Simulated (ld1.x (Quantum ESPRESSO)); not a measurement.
# Ho, PAW: a sweep of the rcutus of the p waves

Aim: generate and test one potential in full, then change the rcutus of the p waves and see what happens to hardness, ghosts and transferability.

Program: ld1.x (Quantum ESPRESSO) 7.5. Reference atom: PBE, scalar-relativistic, spherical and spin-unpolarised. All values are calculated.

1 further run of the same task is left out (it didn't finish).

### Step 1. The atom and the settings

Typed settings, in words:

* element: holmium (Ho, Z = 67)
* type: PAW
* frozen core: [Kr] 4d10 4f10
* valence charge: 11
* reference configuration: 5s2 5p6 5d1 6s2 6p0
* partial waves: 5s (bound): rcut 1.60, rcutus 1.95 bohr; 6s (bound): rcut 1.60, rcutus 1.95 bohr; 5p (bound): rcut 2.35, rcutus 3.58 bohr; 6p (bound, empty): rcut 2.35, rcutus 3.58 bohr; 5d (bound): rcut 1.80, rcutus 2.50 bohr; 5d channel at 0.15 Ry: rcut 1.80, rcutus 2.50 bohr
* local potential: all-electron potential smoothed inside 2.70 bohr (lloc = -1)
* core correction: not asked for
* augmentation charge: BESSEL, radius 1.20 bohr

### Step 2. The first potential

File Ho.in:

```
 &input
   title='Ho', zed=67., rel=1, dft='PBE', iswitch=3,
   config='[Xe] 4f10 5d1 6s2 6p0',
   nld=3, rlderiv=3.90, eminld=-6.0, emaxld=5.0, deld=0.02
 /
 &inputp
   pseudotype=3, lpaw=.true., tm=.true., lloc=-1, rcloc=2.70,
   nlcc=.false.,
   which_augfun='BESSEL', rmatch_augfun=1.20,
   file_pseudopw='Ho.UPF', file_wfcaegen='ae.wfc', file_wfcncgen='nc.wfc', file_beta='beta', file_chi='chi', file_wfcusgen='us.wfc'
 /
6
5S  1  0   2.00   0.00  1.60  1.95  0.0
6S  2  0   2.00   0.00  1.60  1.95  0.0
5P  2  1   6.00   0.00  2.35  3.58  0.0
6P  3  1   0.00   0.00  2.35  3.58  0.0
5D  3  2   1.00   0.00  1.80  2.50  0.0
5D  3  2   0.00   0.15  1.80  2.50  0.0
 &test
   configts(1)='5s2 5p6 5d1 6s2 6p0'
 /
```

Run with:

```bash
$ ld1.x < Ho.in > Ho.out
```

The output, Ho.out (without the banner and most projector matrices):

```text
     Program LD1 v.7.5
     --------------------------- All-electron run ----------------------------

     Ho
     scalar relativistic calculation

     atomic number is 67.00
     dft =PBE   lsd =0 sic =0 latt =0  beta=0.20 tr2=1.0E-14
     Exchange-correlation= PBE
                           (   1   4   3   4   0   0   0)
     mesh =1265 r(mesh) =  99.01857 a.u. xmin = -7.00 dx = 0.01250
     1 Ry =  13.60569312 eV, c = 137.03599908

     n l     nl                  e(Ry)          e(Ha)          e(eV)
     1 0     1S 1( 2.00)     -4079.7304     -2039.8652    -55507.5593
     2 0     2S 1( 2.00)      -682.8328      -341.4164     -9290.4134
     2 1     2P 1( 6.00)      -604.9289      -302.4644     -8230.4766
     3 0     3S 1( 2.00)      -152.9671       -76.4836     -2081.2237
     3 1     3P 1( 6.00)      -129.1660       -64.5830     -1757.3929
     4 0     4S 1( 2.00)       -30.6541       -15.3270      -417.0697
     4 1     4P 1( 6.00)       -22.8133       -11.4067      -310.3913
     3 2     3D 1(10.00)       -98.9853       -49.4927     -1346.7642
     5 0     5S 1( 2.00)        -3.9990        -1.9995       -54.4088
     5 1     5P 1( 6.00)        -2.1413        -1.0706       -29.1337
     4 2     4D 1(10.00)       -12.2248        -6.1124      -166.3266
     4 3     4F 1(10.00)        -0.6878        -0.3439        -9.3576
     5 2     5D 1( 1.00)        -0.1616        -0.0808        -2.1989
     6 0     6S 1( 2.00)        -0.3188        -0.1594        -4.3375
     6 1     6P 1( 0.00)        -0.0979        -0.0490        -1.3323

     final scf error:  6.5E-15 reached in  26 iterations

     Etot =  -25232.365668 Ry,  -12616.182834 Ha, -343303.824040 eV

     Ekin =   27292.049690 Ry,   13646.024845 Ha,  371327.252785 eV
     Encl =  -61808.566563 Ry,  -30904.283282 Ha, -840948.389033 eV
     Eh   =    9823.892447 Ry,    4911.946224 Ha,  133660.865908 eV
     Exc  =    -539.741242 Ry,    -269.870621 Ha,   -7343.553700 eV

     normalization and overlap integrals

     s(1S/1S) =  1.000000  <r> =   0.0207  <r2> =    0.0006  r(max) =   0.0132
     s(2S/2S) =  1.000000  <r> =   0.0881  <r2> =    0.0092  r(max) =   0.0749
     s(2P/2P) =  1.000000  <r> =   0.0781  <r2> =    0.0074  r(max) =   0.0605
     s(3S/3S) =  1.000000  <r> =   0.2299  <r2> =    0.0604  r(max) =   0.2113
     s(3P/3P) =  1.000000  <r> =   0.2289  <r2> =    0.0607  r(max) =   0.2086
     s(4S/4S) =  1.000000  <r> =   0.5183  <r2> =    0.3032  r(max) =   0.4821
     s(4P/4P) =  1.000000  <r> =   0.5493  <r2> =    0.3432  r(max) =   0.5068
     s(3D/3D) =  1.000000  <r> =   0.2079  <r2> =    0.0507  r(max) =   0.1687
     s(5S/5S) =  1.000000  <r> =   1.2584  <r2> =    1.7826  r(max) =   1.1278
     s(5P/5P) =  1.000000  <r> =   1.4840  <r2> =    2.5069  r(max) =   1.2780
     s(4D/4D) =  1.000000  <r> =   0.5944  <r2> =    0.4100  r(max) =   0.5196
     s(4F/4F) =  1.000000  <r> =   0.7963  <r2> =    0.8399  r(max) =   0.5196
     s(5D/5D) =  1.000000  <r> =   2.8611  <r2> =   10.3177  r(max) =   1.9066
     s(6S/6S) =  1.000000  <r> =   3.8367  <r2> =   16.7709  r(max) =   3.2635
     s(6P/6P) =  1.000000  <r> =   5.5284  <r2> =   35.4447  r(max) =   4.4607

     ------------------------ End of All-electron run ------------------------

     --------------------- Generating PAW atomic setup --------------------

      Generating local potential from pseudized AE potential:
      Matching radius rcloc =   2.7000

      Local pseudo, rcloc= 2.706 Estimated cut-off energy=     3.36 Ry

      Computing core charge for PAW:

       r > 0.98 : true rho core
       r < 0.98 : rho core = a sin(br)/r    a=  23.25  b=   2.69

      Integrated core pseudo-charge :  12.28
      Wfc-us  5S rcutus= 1.955  Estimated cut-off energy=    14.31 Ry
      Wfc-us  6S rcutus= 1.955  Estimated cut-off energy=    28.53 Ry
      Wfc-us  5P rcutus= 3.562  Estimated cut-off energy=     7.20 Ry
      Wfc-us  6P rcutus= 3.562  Estimated cut-off energy=     5.61 Ry
      Wfc-us  5D rcutus= 2.510  Estimated cut-off energy=    17.97 Ry
      Wfc-us  5D rcutus= 2.510  Estimated cut-off energy=    19.00 Ry

     Required augmentation: BESSEL   radius:    1.200000
     Suggested rho cutoff for augmentation:  68.88 Ry

     Estimated PAW energy = -602.485850 Ryd

     The PAW screened D coefficients
     0.87726     0.65177     0.00000     0.00000     0.00000     0.00000
     0.65177     0.18018     0.00000     0.00000     0.00000     0.00000
     0.00000     0.00000    -1.95528    -0.17794     0.00000     0.00000
     0.00000     0.00000    -0.17794     0.09069     0.00000     0.00000
     0.00000     0.00000     0.00000     0.00000    -0.24844    -0.18481
     0.00000     0.00000     0.00000     0.00000    -0.18481    -0.13618

     The PAW descreened D coefficients (US)
    -0.91739    -0.69115     0.00000     0.00000     0.00000     0.00000
    -0.69115    -0.48082     0.00000     0.00000     0.00000     0.00000
     0.00000     0.00000     9.20340     1.86170     0.00000     0.00000
     0.00000     0.00000     1.86170     0.01317     0.00000     0.00000
     0.00000     0.00000     0.00000     0.00000     0.61805     0.51585
     0.00000     0.00000     0.00000     0.00000     0.51585     0.42809

     ------------------- End of pseudopotential generation -------------------

     [... the all-electron block is printed once more ...]


     Computing logarithmic derivative in   3.91211

       Warning: n=3, l=1 expected 1 nodes, found 0
       Setting wfc to zero for this iteration
       (This warning will only be printed once per wavefunction)

       Zero norm: self consistency problem; state:  5 (l=  1, j=0.0)
     Computing logarithmic derivative in   3.91211
     Computing the partial wave expansion
     R is outside the sphere for l=    0 j= 0.00
     R is outside the sphere for l=    0 j= 0.00
     R is outside the sphere for l=    1 j= 0.00
     R is outside the sphere for l=    1 j= 0.00
     R is outside the sphere for l=    2 j= 0.00
     R is outside the sphere for l=    2 j= 0.00

     ---------------------- Testing the pseudopotential ----------------------

     Ho
     scalar relativistic calculation

     atomic number is 67.00   valence charge is 11.00
     dft = SLA  PW   PBX  PBC   lsd =0 sic =0 latt =0  beta=0.20 tr2=1.0E-14
     mesh =1265 r(mesh) =  99.01857 xmin = -7.00 dx = 0.01250

     n l     nl             e AE (Ry)        e PS (Ry)    De AE-PS (Ry)
     1 0     5S   1( 2.00)       -3.99898       -3.99894       -0.00003
     2 1     5P   1( 6.00)       -2.14129       -2.14125       -0.00003
     3 2     5D   1( 1.00)       -0.16162       -0.16160       -0.00002
     2 0     6S   1( 2.00)       -0.31880       -0.31878       -0.00003
     3 1     6P   1( 0.00)       -0.09792       -0.09792        0.00000

     eps = 2.0E-15  iter =  6

     Etot =  -25232.365668 Ry,  -12616.182834 Ha, -343303.824040 eV
     Etotps =  -602.485760 Ry,    -301.242880 Ha,   -8197.236357 eV

     Ekin =     156.803615 Ry,      78.401808 Ha,    2133.421873 eV
     Encl =    -278.379124 Ry,    -139.189562 Ha,   -3787.540933 eV
     Ehrt =      58.830629 Ry,      29.415315 Ha,     800.431489 eV
     Ecxc =    -539.740881 Ry,    -269.870440 Ha,   -7343.548786 eV

     ---------------------- End of pseudopotential test ----------------------
```

It took 2.4 s on 1 thread, shared host. This counts the later configuration tests of the new file too.

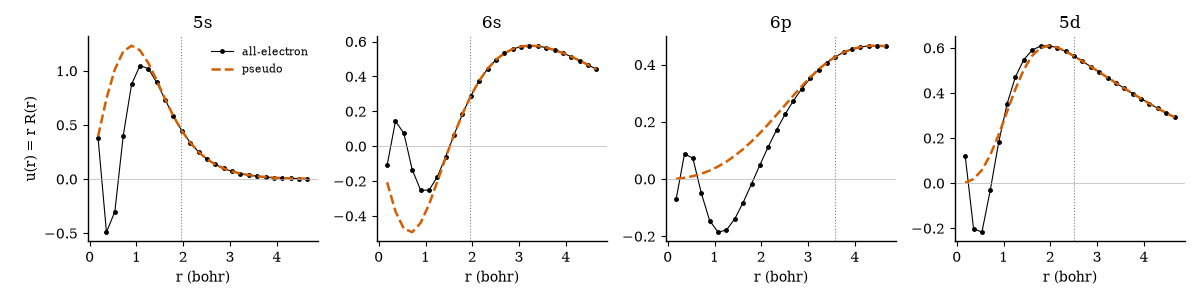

Bound waves of the atom and their pseudo partners (5s, 6s, 6p, 5d), with the matching radii dotted. The curves join 26 sampled radii, too few to resolve the innermost nodes.

### Step 3. Transferability test

File Ho.test.in:

```
 &input
   title='Ho', zed=67., rel=1, dft='PBE', iswitch=2,
   config='[Xe] 4f10 5d1 6s2 6p0'
 /
 &test
   file_pseudo='Ho.UPF', nconf=8,
   configts(1)='5s2 5p6 5d1 6s2 6p0',
   configts(2)='5s2 5p6 5d1 6s1 6p0',
   configts(3)='5s2 5p6 5d1 6s0 6p0',
   configts(4)='5s2 5p6 5d0 6s0 6p0',
   configts(5)='5s2 5p6 5d2 6s1 6p0',
   configts(6)='5s2 5p6 5d1 6s1.5 6p0',
   configts(7)='5s2 5p5 5d1 6s2 6p0',
   configts(8)='5s2 5p6 5d1 6s0 6p1'
 /
```

Run with:

```bash
$ ld1.x < Ho.test.in > Ho.test.out
```

Ho.test.out, the pseudopotential blocks, each with the warnings that came before it:

```text
     Warning: n=3, l=1 expected 1 nodes, found 0
     ---------------------- Testing the pseudopotential ----------------------

     Ho
     scalar relativistic calculation

     atomic number is 67.00   valence charge is 11.00
     dft =SLA  PW   PBX  PBC   lsd =0 sic =0 latt =0  beta=0.20 tr2=1.0E-14
     mesh =1265 r(mesh) =  99.01857 xmin = -7.00 dx = 0.01250

     n l     nl             e AE (Ry)        e PS (Ry)    De AE-PS (Ry)
     1 0     5S   1( 2.00)       -3.99898       -3.99894       -0.00003
     2 1     5P   1( 6.00)       -2.14129       -2.14125       -0.00003
     3 2     5D   1( 1.00)       -0.16162       -0.16160       -0.00002
     2 0     6S   1( 2.00)       -0.31880       -0.31878       -0.00003
     3 1     6P   1( 0.00)       -0.09792       -0.09792        0.00000

     eps = 2.0E-15  iter =  6

     Etot =  -25232.365668 Ry,  -12616.182834 Ha, -343303.824040 eV
     Etotps =  -602.485760 Ry,    -301.242880 Ha,   -8197.236357 eV

     Ekin =     156.803615 Ry,      78.401808 Ha,    2133.421872 eV
     Encl =    -278.379124 Ry,    -139.189562 Ha,   -3787.540932 eV
     Ehrt =      58.830629 Ry,      29.415315 Ha,     800.431489 eV
     Ecxc =    -539.740881 Ry,    -269.870440 Ha,   -7343.548786 eV

     ---------------------- End of pseudopotential test ----------------------

     Warning: n=2, l=1 expected 0 nodes, found 1
     ---------------------- Testing the pseudopotential ----------------------

     Ho
     [...]
     n l     nl             e AE (Ry)        e PS (Ry)    De AE-PS (Ry)
     1 0     5S   1( 2.00)       -4.47787       -4.48010        0.00223
     2 1     5P   1( 6.00)       -2.61986       -2.62122        0.00136
     3 2     5D   1( 1.00)       -0.60243       -0.60268        0.00024
     2 0     6S   1( 1.00)       -0.71046       -0.70967       -0.00079
     3 1     6P   1( 0.00)       -0.43038       -0.43038        0.00000

     eps = 1.3E-15  iter = 11

     Etot =  -25231.855500 Ry,  -12615.927750 Ha, -343296.882852 eV
     Etotps =  -601.975726 Ry,    -300.987863 Ha,   -8190.296991 eV
     dEtot_ae =       0.510168 Ry
     dEtot_ps =       0.510034 Ry,   Delta E=       0.000134 Ry

     [...]
     ---------------------- End of pseudopotential test ----------------------

     ---------------------- Testing the pseudopotential ----------------------

     Ho
     [...]
     n l     nl             e AE (Ry)        e PS (Ry)    De AE-PS (Ry)
     1 0     5S   1( 2.00)       -5.04287       -5.05738        0.01451  !
     2 1     5P   1( 6.00)       -3.18136       -3.19404        0.01267  !
     3 2     5D   1( 1.00)       -1.11456       -1.11981        0.00525  !
     2 0     6S   1( 0.00)       -1.14988       -1.15982        0.00994  !
     3 1     6P   1( 0.00)       -0.81013       -0.81013        0.00000

     eps = 3.6E-15  iter = 13

     Etot =  -25230.929652 Ry,  -12615.464826 Ha, -343284.286054 eV
     Etotps =  -601.048860 Ry,    -300.524430 Ha,   -8177.686336 eV
     dEtot_ae =       1.436016 Ry
     dEtot_ps =       1.436900 Ry,   Delta E=      -0.000885 Ry

     [...]
     ---------------------- End of pseudopotential test ----------------------

     Warning: n=1, l=0 expected 0 nodes, found 1
     ---------------------- Testing the pseudopotential ----------------------

     Ho
     [...]
     n l     nl             e AE (Ry)        e PS (Ry)    De AE-PS (Ry)
     1 0     5S   1( 2.00)       -5.88984       -5.93432        0.04448  !
     2 1     5P   1( 6.00)       -4.00596       -4.04679        0.04083  !
     3 2     5D   1( 0.00)       -1.83203       -1.84618        0.01415  !
     2 0     6S   1( 0.00)       -1.71921       -1.86770        0.14849  !
     3 1     6P   1( 0.00)       -1.29305       -1.15634       -0.13671  !

     eps = 8.3E-15  iter = 14

     Etot =  -25229.464161 Ry,  -12614.732080 Ha, -343264.347028 eV
     Etotps =  -599.573321 Ry,    -299.786661 Ha,   -8157.610615 eV
     dEtot_ae =       2.901507 Ry
     dEtot_ps =       2.912438 Ry,   Delta E=      -0.010931 Ry

     [...]
     ---------------------- End of pseudopotential test ----------------------

     ---------------------- Testing the pseudopotential ----------------------

     Ho
     [...]
     n l     nl             e AE (Ry)        e PS (Ry)    De AE-PS (Ry)
     1 0     5S   1( 2.00)       -3.90521       -3.89978       -0.00542  !
     2 1     5P   1( 6.00)       -2.05480       -2.04955       -0.00526  !
     3 2     5D   1( 2.00)       -0.11483       -0.11440       -0.00043
     2 0     6S   1( 1.00)       -0.29191       -0.29158       -0.00033
     3 1     6P   1( 0.00)       -0.08814       -0.08814        0.00000

     eps = 9.0E-15  iter = 13

     Etot =  -25232.197827 Ry,  -12616.098913 Ha, -343301.540448 eV
     Etotps =  -602.317606 Ry,    -301.158803 Ha,   -8194.948507 eV
     dEtot_ae =       0.167841 Ry
     dEtot_ps =       0.168154 Ry,   Delta E=      -0.000313 Ry

     [...]
     ---------------------- End of pseudopotential test ----------------------

     ---------------------- Testing the pseudopotential ----------------------

     Ho
     [...]
     n l     nl             e AE (Ry)        e PS (Ry)    De AE-PS (Ry)
     1 0     5S   1( 2.00)       -4.22623       -4.22691        0.00069
     2 1     5P   1( 6.00)       -2.36869       -2.36901        0.00032
     3 2     5D   1( 1.00)       -0.37199       -0.37212        0.00013
     2 0     6S   1( 1.50)       -0.50821       -0.50797       -0.00024
     3 1     6P   1( 0.00)       -0.25715       -0.25715        0.00000

     eps = 6.3E-15  iter = 10

     Etot =  -25232.159589 Ry,  -12616.079795 Ha, -343301.020200 eV
     Etotps =  -602.279673 Ry,    -301.139837 Ha,   -8194.432405 eV
     dEtot_ae =       0.206078 Ry
     dEtot_ps =       0.206087 Ry,   Delta E=      -0.000008 Ry

     [...]
     ---------------------- End of pseudopotential test ----------------------

     ---------------------- Testing the pseudopotential ----------------------

     Ho
     [...]
     n l     nl             e AE (Ry)        e PS (Ry)    De AE-PS (Ry)
     1 0     5S   1( 2.00)       -4.83302       -4.88580        0.05278  !
     2 1     5P   1( 5.00)       -2.93757       -2.94971        0.01214  !
     3 2     5D   1( 1.00)       -0.79869       -0.81281        0.01413  !
     2 0     6S   1( 2.00)       -0.81552       -0.81965        0.00413
     3 1     6P   1( 0.00)       -0.49431       -0.49431        0.00000

     eps = 6.8E-15  iter = 13

     Etot =  -25229.842038 Ry,  -12614.921019 Ha, -343269.488317 eV
     Etotps =  -599.952201 Ry,    -299.976100 Ha,   -8162.765535 eV
     dEtot_ae =       2.523629 Ry
     dEtot_ps =       2.533559 Ry,   Delta E=      -0.009930 Ry

     [...]
     ---------------------- End of pseudopotential test ----------------------

     BEWARE! Errors in PS-KS equations
     ---------------------- Testing the pseudopotential ----------------------

     Ho
     [...]
     n l     nl             e AE (Ry)        e PS (Ry)    De AE-PS (Ry)
     1 0     5S   1( 2.00)       -4.57723       -5.05738        0.48015  !
     2 1     5P   1( 6.00)       -2.71729       -3.19404        0.47675  !
     3 2     5D   1( 1.00)       -0.67851       -1.11981        0.44130  !
     2 0     6S   1( 0.00)       -0.76577       -0.99550        0.22973  !
     3 1     6P   1( 1.00)       -0.47985       -0.00993       -0.46993  !

     eps = 2.7E-15  iter = 52

     Etot =  -25231.572409 Ry,  -12615.786205 Ha, -343293.031210 eV
     Etotps =  -601.058785 Ry,    -300.529392 Ha,   -8177.821378 eV
     dEtot_ae =       0.793258 Ry
     dEtot_ps =       1.426975 Ry,   Delta E=      -0.633716 Ry

     [...]
     ---------------------- End of pseudopotential test ----------------------
```

1 test gave no usable energy difference (5s2 5p6 5d1 6s0 6p1).

Excitation and ionisation energies from 5s2 5p6 5d1 6s2 6p0, with the error of the potential. A star marks tests that logged a warning.

| valence configuration | charge | ΔE all-electron (eV) | error AE − PS (meV) |
| --- | --- | --- | --- |
| 5s2 5p6 5d1 6s1 6p0 * | +1 | 6.941 | +1.8 |
| 5s2 5p6 5d1 6s0 6p0 | +2 | 19.538 | -12 |
| 5s2 5p6 5d0 6s0 6p0 * | +3 | 39.477 | -149 |
| 5s2 5p6 5d2 6s1 6p0 | 0 | 2.284 | -4.3 |
| 5s2 5p6 5d1 6s1.5 6p0 | +0.5 | 2.804 | -0.1 |
| 5s2 5p5 5d1 6s2 6p0 | +1 | 34.336 | -135 |

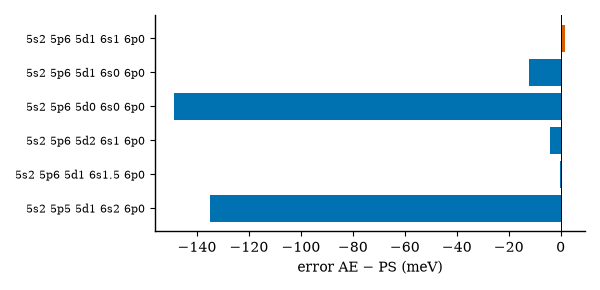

Error of the potential in each test configuration.

### Step 4. Does it scatter like the atom?

Taken from the files of the generation run. The phase is arctan(r·u′/u) with u = r·R, unwrapped, with energies in Ry. A pole is an energy at which the radial function vanishes at the test radius. The pseudo phase is shifted by a multiple of π to meet the all-electron one at the reference energy. Levels narrower than the energy grid can be missing from the poles. The last column is the largest difference on the grid between −1 and +1 Ry.

| channel | radius (bohr) | reference (Ry) | poles AE | poles PS | window around the reference with phases within 0.05 rad (Ry) | largest difference near zero (rad) |
| --- | --- | --- | --- | --- | --- | --- |
| s | 3.91 | -0.32 | 0.41, 4.27 | 0.41, 4.16 | -4.0 to 2.0 | 0.000 |
| p | 3.91 | -0.10 | -2.13, 1.19 | -2.13, 1.10, 4.64 | below 1.7 | 0.012 |
| d | 3.91 | -0.16 | 0.05, 2.67 | 0.05, 2.69 | below 4.2 | 0.001 |

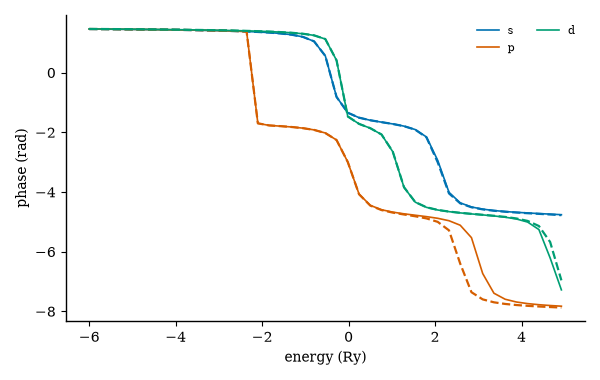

All-electron (solid) and pseudo (dashed) phases against energy.

### Step 5. Cutoff and ghost test in a Bessel basis

A separate test, outside the generator: the pseudo-atom's Hamiltonian at the reference potential is diagonalised in spherical Bessel functions j_l(qr) that vanish at 20 bohr, with q² up to the cutoff.

All-electron valence levels (Ry): 5s -3.9990, 6s -0.3188, 5p -2.1413, 6p -0.0979, 5d -0.1616. The lowest levels of each channel (Ry) by cutoff; the last column sums, over occupied levels, occupation times the distance from the level at 400 Ry. A positive value at high cutoff is not a bound level.

```tsv
cutoff (Ry)	s #1	s #2	p #1	p #2	d #1	f #1	Σ f·Δε (mRy)
8	-3.9500	-0.2952	-2.1411	-0.0979	-0.1180	0.0970	189.7
12	-3.9943	-0.3094	-2.1413	-0.0979	-0.1570	0.0970	32.9
15	-3.9980	-0.3134	-2.1413	-0.0979	-0.1608	0.0970	13.7
18	-3.9986	-0.3171	-2.1413	-0.0979	-0.1615	0.0970	4.5
21	-3.9986	-0.3182	-2.1413	-0.0979	-0.1615	0.0970	2.2
25	-3.9988	-0.3186	-2.1413	-0.0979	-0.1616	0.0970	0.9
35	-3.9990	-0.3188	-2.1413	-0.0979	-0.1616	0.0970	0.2
400	-3.9990	-0.3188	-2.1413	-0.0979	-0.1616	0.0970	0.0
```

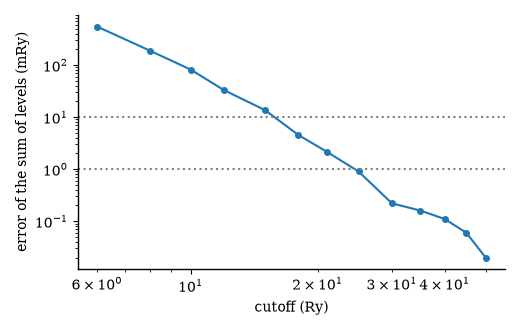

Occupation-weighted error of the valence levels against the cutoff; the dotted lines mark 10 and 1 mRy.

The sum stays within 10 mRy from 18 Ry and within 1 mRy from 25 Ry. The sum leaves out empty levels, which can need more. Ghost test: no level below the all-electron spectrum of its channel (s, p, d, f tested).

(Continued in part 2 of 2.)
